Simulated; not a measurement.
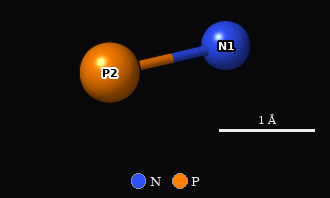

The starting structure (ball-and-stick view, seen at an oblique angle; atoms are numbered from 1 in the order of the input). Bond lengths as drawn: N–P 1.49 Å.

## Run report: PN, geometry relaxation

The run: geometry relaxation of PN (phosphorous nitride), SMILES N#P. Method and program: B2PLYP/cc-pVTZ, RKS.

Figures and captions count atoms from 1; the log counts them from 0 in places.

## The input
```yaml
crystal:
  periodic: [false, false, false]
  atoms:
    - {symbol: "N", position_ang: [0.000000, 0.000000, 0.000000]}
    - {symbol: P, position_ang: [0.000000, 0.000000, 1.490866]}
basis:
  gaussian:
    orbitals: cc-pVTZ
hamiltonian:
  xc: {name: B2PLYP}
relax:
  f_tol: 0.002
output: {orbitals: {seedname: orbitals}}
```

Command:
```bash
dft run job.yaml --threads 1 --pin off --max-ram 3480MiB --events-out events.jsonl --progress --plain --runs-dir runs
```

## The program's output
```
The last accepted step is kept in runs//last_step.txt (removed where the run ends without a failure and the disk answers)
Functional definition: B2PLYP
  name "B2PLYP"
  parameter a = 0.53
  parameter c = 0.27
  exchange = (1 - a)*b88_x + a*exact_x
  correlation = (1 - c)*lyp_c + c*(mp2_os + mp2_ss)
426 factors; integrals over basis functions are off by at most 3.1e-4 eV
mean field evaluation 1: about -10763.9283 eV, gradient 5.6e1 eV
mean field evaluation 2: about -10763.9299 eV, gradient 5.6e1 eV
mean field evaluation 4: about -10770.8050 eV, gradient 6.9e0 eV
mean field evaluation 8: about -10770.9588 eV, gradient 2.1e-1 eV
mean field evaluation 16: about -10770.9589 eV, gradient 2.6e-6 eV
mean field -10770.95894312 eV, -395.8254403416 hartree, gradient 2.6e-6 eV, S^2 0.000000; 0 other end points of the search recorded, 0 dependent functions left out
6 core orbitals not correlated: weight in the atoms' cores, before any rotation towards them, 1.000 or more for the frozen orbitals, at most 0.000 for the correlated occupied ones
reference -10770.95903552 eV, -395.8254437372 hartree; 5, 5 occupied and 53, 53 virtual orbitals, 426 factors
second order -12.28962858 eV of doubles, -0.00000000 eV of singles
the calculation of the forces begins
relax step   1: F+E_penalty+E_count = -10774.27714284 eV  Δ(F+E_penalty+E_count) = +0.000e0 eV  max|allowed force component| = 8.419e-1 eV/Å  Δτ_max = 0.0000 Å  (43 SCF iters, accepted)
these checks for a lower state are left out or cut short: starts, cluster_reference, orbital_swaps, neighbouring_geometries, increment
426 factors; integrals over basis functions are off by at most 3.1e-4 eV
mean field -10770.94629361 eV, -395.8249754805 hartree, gradient 5.9e-7 eV, S^2 0.000000; 0 other end points of the search recorded, 0 dependent functions left out
6 core orbitals not correlated: weight in the atoms' cores, before any rotation towards them, 1.000 or more for the frozen orbitals, at most 0.000 for the correlated occupied ones
reference -10770.94638600 eV, -395.8249788759 hartree; 5, 5 occupied and 53, 53 virtual orbitals, 426 factors
second order -12.35240186 eV of doubles, -0.00000000 eV of singles
the calculation of the forces begins
relax step   2: F+E_penalty+E_count = -10774.28144211 eV  Δ(F+E_penalty+E_count) = -4.299e-3 eV  max|allowed force component| = 3.934e-1 eV/Å  Δτ_max = 0.0035 Å  (42 SCF iters, accepted)
these checks for a lower state are left out or cut short: starts, cluster_reference, orbital_swaps, neighbouring_geometries, increment
426 factors; integrals over basis functions are off by at most 3.1e-4 eV
mean field evaluation 32: about -10770.9323 eV, gradient 3.5e-2 eV
mean field -10770.93231531 eV, -395.8244617875 hartree, gradient 5.9e-7 eV, S^2 0.000000; 0 other end points of the search recorded, 0 dependent functions left out
6 core orbitals not correlated: weight in the atoms' cores, before any rotation towards them, 1.000 or more for the frozen orbitals, at most 0.000 for the correlated occupied ones
reference -10770.93240771 eV, -395.8244651830 hartree; 5, 5 occupied and 53, 53 virtual orbitals, 426 factors
second order -12.40878624 eV of doubles, -0.00000000 eV of singles
the calculation of the forces begins
relax step   3: F+E_penalty+E_count = -10774.28268760 eV  Δ(F+E_penalty+E_count) = -1.245e-3 eV  max|allowed force component| = 1.154e-2 eV/Å  Δτ_max = 0.0031 Å  (42 SCF iters, accepted)
these checks for a lower state are left out or cut short: starts, cluster_reference, orbital_swaps, neighbouring_geometries, increment
426 factors; integrals over basis functions are off by at most 3.1e-4 eV
mean field -10770.93184910 eV, -395.8244446545 hartree, gradient 3.7e-6 eV, S^2 0.000000; 0 other end points of the search recorded, 0 dependent functions left out
6 core orbitals not correlated: weight in the atoms' cores, before any rotation towards them, 1.000 or more for the frozen orbitals, at most 0.000 for the correlated occupied ones
reference -10770.93194149 eV, -395.8244480500 hartree; 5, 5 occupied and 53, 53 virtual orbitals, 426 factors
second order -12.41051699 eV of doubles, -0.00000000 eV of singles
the calculation of the forces begins
relax step   4: F+E_penalty+E_count = -10774.28268868 eV  Δ(F+E_penalty+E_count) = -1.088e-6 eV  max|allowed force component| = 1.176e-4 eV/Å  Δτ_max = 0.0001 Å  (26 SCF iters, accepted)
426 factors; integrals over basis functions are off by at most 3.1e-4 eV
mean field evaluation 64: about -10770.9318 eV, gradient 2.9e-6 eV
```

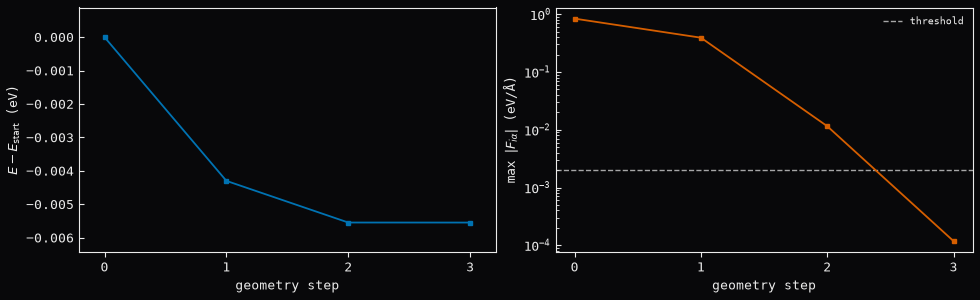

Progress of the relaxation, step by step (the first geometry is step 0 here and step 1 in the log). The largest moves after the best rigid fit, 0.007 Å, are those of N1 and P2. By element the largest moves are P 0.007 Å, N 0.007 Å. Among the contacts that change: N1–P2 1.491 → 1.504 Å. After 3 geometry steps the energy has fallen by 0.006 eV. The largest force component goes from 0.84 to 0.00012 eV/Å. (Atoms are counted from 1 in the order of the input.)

```
mean field -10770.93184910 eV, -395.8244446545 hartree, gradient 3.7e-6 eV, S^2 0.000000; 1 other end points of the search recorded, 0 dependent functions left out
6 core orbitals not correlated: weight in the atoms' cores, before any rotation towards them, 1.000 or more for the frozen orbitals, at most 0.000 for the correlated occupied ones
reference -10770.93194149 eV, -395.8244480500 hartree; 5, 5 occupied and 53, 53 virtual orbitals, 426 factors
second order -12.41051699 eV of doubles, -0.00000000 eV of singles
the calculation of the forces begins
Total energy: -10774.28278108 eV, -395.9475891336 hartree
Atom 0 at    -0.000000    -0.000000    -0.006679 Å, force     0.000000    -0.000000    -0.000118 eV/Å
Atom 1 at     0.000000     0.000000     1.497545 Å, force     0.000000     0.000000     0.000118 eV/Å
Dipole moment:    -0.000000     0.000000     0.543567 e Å
```

## Trajectory as extended XYZ (Å, eV, eV/Å), 4 frames, from step=1 to step=4
```
2
Properties=species:S:1:pos:R:3:forces:R:3 step=1 energy=-10774.27714
N     0.0000    0.0000    0.0000    0.0000   0.0000  -0.8419
P     0.0000    0.0000    1.4909    0.0000   0.0000   0.8419
2
Properties=species:S:1:pos:R:3:forces:R:3 step=2 energy=-10774.28144
N     0.0000    0.0000   -0.0035    0.0000   0.0000  -0.3934
P     0.0000    0.0000    1.4944    0.0000   0.0000   0.3934
2
Properties=species:S:1:pos:R:3:forces:R:3 step=3 energy=-10774.28269
N     0.0000    0.0000   -0.0066    0.0000   0.0000  -0.0115
P     0.0000    0.0000    1.4974    0.0000   0.0000   0.0115
2
Properties=species:S:1:pos:R:3:forces:R:3 step=4 energy=-10774.28269
N     0.0000    0.0000   -0.0067    0.0000   0.0000  -0.0001
P     0.0000    0.0000    1.4975    0.0000   0.0000   0.0001
```

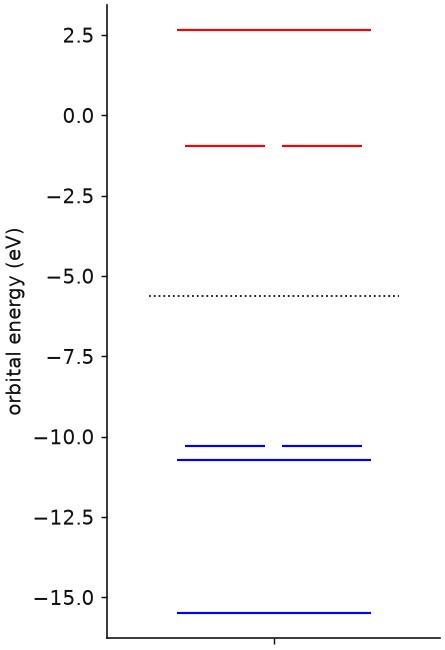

Orbital energies near the frontier; the dotted line parts filled from empty levels, and levels within 0.02 eV of each other stand side by side. Highest filled −10.30 eV, lowest empty −0.95 eV, 9.35 eV apart.

## Key numbers

```tsv
quantity	value
outcome	converged
total energy	−395.947589 hartree
SCF energy	−395.824448 hartree
basis functions	64
largest force	0.000 eV/Å
SCF solution under orbital rotations	stable
HOMO	−10.30 eV
LUMO	−0.95 eV
dipole moment	2.61 D
hardware	1 thread of Arm Neoverse V1, 24 GiB of memory available, shared host
wall time	9.3 s
peak memory	0.11 GiB
```
